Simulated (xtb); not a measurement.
**C2H5AlO: geometry relaxation (part 1 of 4)**

C2H5AlO, SMILES C[C](=O)[AlH2], computed with GFN1-xTB, GBSA solvent acetone (xtb 6.7.1).

The geometry: force field.

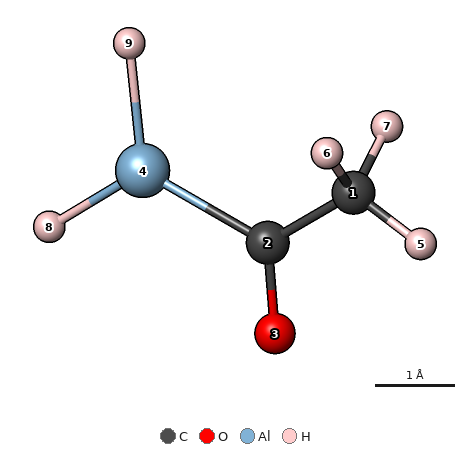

Figure 1. The structure as given in the input (ball-and-stick view, seen at a tilt; atoms are numbered from 1 in the order of the input). Sticks mark near contacts. Bond lengths as drawn: Al–C 1.91 Å, Al–H 1.58 to 1.67 Å, C–C 1.44 Å, C–H 1.10 to 1.15 Å and C–O 1.20 Å.

The input (coord):
```
$coord
      0.752677915438      2.072462640877     -1.092072727421  c
      1.132134921263     -0.501155368251     -0.266262410960  c
      3.112945845096     -1.498363844216     -0.695797159087  o
     -1.380066988814     -2.384645396665      1.506111721327  al
      2.370472450731      2.942870493880     -2.075108257452  h
      0.168563570317      3.379964146506      0.536871192006  h
     -0.877966757501      2.186791071417     -2.475163278035  h
     -0.925776828454     -5.205628555507      2.398818342600  h
     -4.185554393434     -1.079789507611      2.130288260291  h
$end
```

Hardware: 1 thread of Arm Neoverse V1, 24 GiB of memory available, shared host.

Launched with:
```bash
xtb coord --json --acc 0.01 -o vtight --gfn 1 --gbsa acetone -P 1 > out.txt 2> xtb.err
```

Output:
```
* xtb version 6.7.1
   ID    Z sym.   atoms
    1    6 c      1, 2
    2    8 o      3
    3   13 al     4
    4    1 h      5-9

           -------------------------------------------------
          |                Calculation Setup                |
           -------------------------------------------------

          program call               : xtb coord --json --acc 0.01 -o vtight --gfn 1 --gbsa acetone -P 1
          coordinate file            : coord
          omp threads                :                     1

           -------------------------------------------------
          |                 G F N 1 - x T B                 |
           -------------------------------------------------

      * Hamiltonian:
        H0-scaling (s, p, d)           1.850000    2.250000    2.000000
        zeta-weighting                 0.000000
      * Dispersion:
        s8                             2.400000
        a1                             0.630000
        a2                             5.000000
        s9                             0.000000
      * Repulsion:
        kExp                           1.500000
        rExp                           1.000000
      * Coulomb:
        alpha                          2.000000
        third order                    atomic
        anisotropic                    false
      * Halogen bond correction:
        rad-scale                      1.300000
        damping                        0.440000

      * Solvation model:               GBSA
        Solvent                        acetone
        Parameter file                 internal GFN1-xTB/GBSA
        Dielectric constant                2.0700E+01
        Reference state                gsolv [1 M gas/solution]
        Free energy shift                  2.1809E-03 Eh       1.3685E+00 kcal/mol
        Temperature                        2.9815E+02 K
        Density                            7.9000E-01 kg/L
        Solvent mass                       5.8080E+01 g/mol
        Interaction kernel             Still
        Born radius scaling (c1)           1.5487E+00
        Born radii integrator          GBOBC
        Born offset                        1.5254E-02 a0       2.8825E-02 AA
        H-bond correction              true
        Ion screening                  false
        Surface tension                    1.0000E-05 Eh       1.5569E+01 dyn/cm
        Grid points                               230 per atom

          ...................................................
          :                      SETUP                      :
          :.................................................:
          :  # basis functions                  32          :
          :  # atomic orbitals                  31          :
          :  # shells                           19          :
          :  # electrons                        22          :
          :  # halogen bonds                     0          :
          :  max. iterations                   250          :
          :  Hamiltonian                  GFN1-xTB          :
          :  restarted?                      false          :
          :  GBSA solvation                   true          :
          :  PC potential                    false          :
          :  electronic temp.          300.0000000     K    :
          :  accuracy                    0.0100000          :
          :  -> integral cutoff          0.4500000E+02      :
          :  -> integral neglect         0.1000000E-09      :
          :  -> SCF convergence          0.1000000E-07 Eh   :
          :  -> wf. convergence          0.2000000E-06 e    :
          :  Broyden damping             0.4000000          :
          :  net charge                          0          :
          :  unpaired electrons                  0          :
          ...................................................

 iter      E             dE          RMSdq      gap      omega  full diag
   1    -12.8729833 -0.128730E+02  0.691E+00    3.78       0.0  T
   2    -12.9735100 -0.100527E+00  0.427E+00    2.91       1.0  T
   3    -12.9767065 -0.319653E-02  0.190E+00    3.15       1.0  T
   4    -12.9800986 -0.339206E-02  0.207E-01    3.01       1.0  T
   5    -12.9802396 -0.140994E-03  0.311E-02    3.03       1.1  T
   6    -12.9802463 -0.677418E-05  0.605E-03    3.03       5.5  T
   7    -12.9802465 -0.183073E-06  0.187E-03    3.03      17.9  T
   8    -12.9802465 -0.237219E-07  0.256E-04    3.03     130.0  T
   9    -12.9802465 -0.452825E-09  0.649E-05    3.03     513.8  T
  10    -12.9802465 -0.973799E-11  0.573E-06    3.03    5822.4  T
  11    -12.9802465 -0.103029E-12  0.252E-06    3.03   13221.4  T
  12    -12.9802465 -0.248690E-13  0.308E-07    3.03  100000.0  T
  13    -12.9802465 -0.532907E-14  0.802E-09    3.03  100000.0  T

   *** convergence criteria satisfied after 13 iterations ***

         #    Occupation            Energy/Eh            Energy/eV
      -------------------------------------------------------------
         1        2.0000           -0.8044802             -21.8910
       ...           ...                  ...                  ...
         5        2.0000           -0.5974669             -16.2579
         6        2.0000           -0.5605970             -15.2546
         7        2.0000           -0.5275884             -14.3564
         8        2.0000           -0.5253174             -14.2946
         9        2.0000           -0.5042549             -13.7215
        10        2.0000           -0.4554290             -12.3929
        11        2.0000           -0.4054449             -11.0327 (HOMO)
        12                         -0.2941383              -8.0039 (LUMO)
        13                         -0.2187210              -5.9517
        14                         -0.1477543              -4.0206
        15                         -0.1322609              -3.5990
        16                         -0.1230663              -3.3488
       ...                                ...                  ...
        31                          0.9873102              26.8661
      -------------------------------------------------------------
                  HL-Gap            0.1113066 Eh            3.0288 eV
             Fermi-level           -0.3497916 Eh           -9.5183 eV

 SCC (total)                   0 d,  0 h,  0 min,  0.006 sec
 SCC setup                      ...        0 min,  0.000 sec (  3.397%)
 Dispersion                     ...        0 min,  0.000 sec (  0.332%)
 classical contributions        ...        0 min,  0.000 sec (  0.119%)
 integral evaluation            ...        0 min,  0.001 sec ( 21.083%)
 iterations                     ...        0 min,  0.002 sec ( 37.317%)
 molecular gradient             ...        0 min,  0.002 sec ( 36.186%)
 printout                       ...        0 min,  0.000 sec (  1.388%)

         :::::::::::::::::::::::::::::::::::::::::::::::::::::
         ::                     SUMMARY                     ::
         :::::::::::::::::::::::::::::::::::::::::::::::::::::
         :: total energy             -12.862190433434 Eh    ::
         :: w/o Gsasa/hb/shift       -12.863189941372 Eh    ::
         :: gradient norm              0.107631026855 Eh/a0 ::
         :: HOMO-LUMO gap              3.028806796307 eV    ::
         ::.................................................::
         :: SCC energy               -12.980246534268 Eh    ::
         :: -> electrostatic           0.054797234541 Eh    ::
         :: -> Gsolv                  -0.006716193802 Eh    ::
         ::    -> Gelec               -0.007715701739 Eh    ::
         ::    -> Gsasa               -0.000730446078 Eh    ::
         ::    -> Ghb                 -0.000450948259 Eh    ::
         ::    -> Gshift               0.002180902275 Eh    ::
         :: repulsion energy           0.120393280468 Eh    ::
         :: dispersion energy         -0.002337179634 Eh    ::
         :: halogen bond corr.         0.000000000000 Eh    ::
         :: add. restraining           0.000000000000 Eh    ::
         :: total charge               0.000000000000 e     ::
         :::::::::::::::::::::::::::::::::::::::::::::::::::::

      -----------------------------------------------------------
     |                   =====================                   |
     |                        A N C O P T                        |
     |                   =====================                   |
     |               Approximate Normal Coordinate               |
     |                Rational Function Optimizer                |
      -----------------------------------------------------------

          ...................................................
          :                      SETUP                      :
          :.................................................:
          :   optimization level         verytight          :
          :   max. optcycles                   200          :
          :   ANC micro-cycles                  20          :
          :   degrees of freedom                21          :
          :.................................................:
          :   RF solver                   davidson          :
          :   write xtbopt.log                true          :
          :   linear?                        false          :
          :   energy convergence         0.1000000E-06 Eh   :
          :   grad. convergence          0.2000000E-03 Eh/α :
          :   maximum RF displ.          1.0000000          :
          :   Hlow (freq-cutoff)         0.1000000E-01      :
          :   Hmax (freq-cutoff)         5.0000000          :
          :   S6 in model hess.         20.0000000          :
          ...................................................

generating ANC from exact Hessian ...
Using Lindh-Hessian (1995)
 Shifting diagonal of input Hessian by    8.6766712296622254E-003
 Lowest  eigenvalues of input Hessian
    0.000000    0.000000    0.000000    0.000000    0.000000    0.000000
    0.010000    0.011347    0.012565    0.016507    0.018698    0.032598
    0.047666    0.078859    0.085305    0.097552    0.108803    0.129608
 Highest eigenvalues
    0.361825    0.684346    0.928554    1.040707    1.389883    2.141211

........................................................................
.............................. CYCLE    1 ..............................
........................................................................

 iter      E             dE          RMSdq      gap      omega  full diag
   1    -12.9802465 -0.129802E+02  0.176E-09    3.03       0.0  T
   2    -12.9802465 -0.888178E-14  0.654E-10    3.03  100000.0  T
   3    -12.9802465  0.177636E-14  0.337E-10    3.03  100000.0  T
     SCC iter.                  ...        0 min,  0.001 sec
     gradient                   ...        0 min,  0.002 sec
 * total energy  :   -12.8621904 Eh     change       -0.7105427E-14 Eh
   gradient norm :     0.1076310 Eh/α   predicted     0.0000000E+00 (-100.00%)
   displ. norm   :     0.1788029 α      lambda       -0.1404965E-01
   maximum displ.:     0.0948873 α      in ANC's #17, #3, #15, ...

........................................................................
.............................. CYCLE    2 ..............................
........................................................................

 iter      E             dE          RMSdq      gap      omega  full diag
   1    -12.9808175 -0.129808E+02  0.204E-01    2.83       0.0  T
   2    -12.9812692 -0.451711E-03  0.968E-02    2.90       1.0  T
   3    -12.9812918 -0.226239E-04  0.433E-02    2.89       1.0  T
   4    -12.9812939 -0.204438E-05  0.178E-02    2.89       1.9  T
   5    -12.9812940 -0.168520E-06  0.447E-03    2.89       7.5  T
   6    -12.9812941 -0.136127E-07  0.617E-04    2.89      54.1  T
   7    -12.9812941 -0.417074E-09  0.666E-05    2.89     500.4  T
   8    -12.9812941 -0.979483E-11  0.705E-06    2.89    4729.3  T
   9    -12.9812941 -0.211386E-12  0.136E-06    2.89   24519.6  T
  10    -12.9812941 -0.888178E-14  0.275E-07    2.89  100000.0  T
     SCC iter.                  ...        0 min,  0.002 sec
     gradient                   ...        0 min,  0.002 sec
 * total energy  :   -12.8713942 Eh     change       -0.9203795E-02 Eh
   gradient norm :     0.0336797 Eh/α   predicted    -0.7249409E-02 ( -21.23%)
   displ. norm   :     0.1739801 α      lambda       -0.2983355E-02
   maximum displ.:     0.1221778 α      in ANC's #3, #17, #5, ...

........................................................................
.............................. CYCLE    3 ..............................
........................................................................

 iter      E             dE          RMSdq      gap      omega  full diag
   1    -12.9833179 -0.129833E+02  0.115E-01    2.84       0.0  T
   2    -12.9834383 -0.120430E-03  0.576E-02    2.87       1.0  T
   3    -12.9834471 -0.873998E-05  0.239E-02    2.87       1.4  T
   4    -12.9834479 -0.841893E-06  0.884E-03    2.87       3.8  T
   5    -12.9834480 -0.369643E-07  0.243E-03    2.87      13.7  T
   6    -12.9834480 -0.367448E-08  0.507E-04    2.87      65.8  T
   7    -12.9834480 -0.179590E-09  0.453E-05    2.87     736.1  T
   8    -12.9834480 -0.496136E-11  0.538E-06    2.87    6198.2  T
   9    -12.9834480 -0.959233E-13  0.549E-07    2.87   60708.5  T
  10    -12.9834480  0.710543E-14  0.173E-07    2.87  100000.0  T
     SCC iter.                  ...        0 min,  0.001 sec
     gradient                   ...        0 min,  0.002 sec
 * total energy  :   -12.8729802 Eh     change       -0.1585990E-02 Eh
   gradient norm :     0.0101170 Eh/α   predicted    -0.1536831E-02 (  -3.10%)
   displ. norm   :     0.1651689 α      lambda       -0.5242104E-03
   maximum displ.:     0.1080958 α      in ANC's #3, #5, #2, ...

........................................................................
.............................. CYCLE    4 ..............................
........................................................................

 iter      E             dE          RMSdq      gap      omega  full diag
   1    -12.9829776 -0.129830E+02  0.242E-02    2.88       0.0  T
   2    -12.9829815 -0.396252E-05  0.157E-02    2.88       2.1  T
   3    -12.9829820 -0.503159E-06  0.776E-03    2.88       4.3  T
   4    -12.9829821 -0.352759E-07  0.196E-03    2.88      17.0  T
   5    -12.9829821 -0.336173E-08  0.379E-04    2.88      88.0  T
   6    -12.9829821 -0.102814E-09  0.570E-05    2.88     584.4  T
   7    -12.9829821 -0.618705E-11  0.479E-06    2.88    6966.0  T
   8    -12.9829821 -0.568434E-13  0.134E-06    2.88   24835.2  T
   9    -12.9829821  0.888178E-14  0.144E-07    2.88  100000.0  T
     SCC iter.                  ...        0 min,  0.001 sec
     gradient                   ...        0 min,  0.002 sec
 * total energy  :   -12.8731142 Eh     change       -0.1339946E-03 Eh
   gradient norm :     0.0083299 Eh/α   predicted    -0.2692556E-03 ( 100.95%)
   displ. norm   :     0.1140419 α      lambda       -0.3739989E-03
   maximum displ.:     0.0875138 α      in ANC's #3, #5, #2, ...

........................................................................
.............................. CYCLE    5 ..............................
........................................................................

 iter      E             dE          RMSdq      gap      omega  full diag
   1    -12.9825233 -0.129825E+02  0.160E-02    2.90       0.0  T
   2    -12.9825252 -0.189821E-05  0.803E-03    2.90       4.2  T
   3    -12.9825253 -0.345249E-07  0.422E-03    2.90       7.9  T
   4    -12.9825253 -0.197056E-08  0.122E-03    2.90      27.3  T
   5    -12.9825253 -0.411034E-08  0.217E-04    2.90     153.4  T
   6    -12.9825253 -0.991349E-10  0.741E-05    2.90     449.9  T
   7    -12.9825253 -0.456524E-11  0.735E-06    2.90    4538.0  T
   8    -12.9825253 -0.119016E-12  0.335E-07    2.90   99597.8  T
   9    -12.9825253  0.159872E-13  0.410E-08    2.90  100000.0  T
     SCC iter.                  ...        0 min,  0.001 sec
     gradient                   ...        0 min,  0.002 sec
 * total energy  :   -12.8733573 Eh     change       -0.2431047E-03 Eh
   gradient norm :     0.0042308 Eh/α   predicted    -0.1894317E-03 ( -22.08%)
   displ. norm   :     0.1116484 α      lambda       -0.1418813E-03
   maximum displ.:     0.0874264 α      in ANC's #3, #6, #4, ...
```

Timing: the xtb run behind this (9 atoms in its input) took 0.12 s of wall time on one thread of Arm Neoverse V1. The machine was shared with other jobs, which can slow a run.
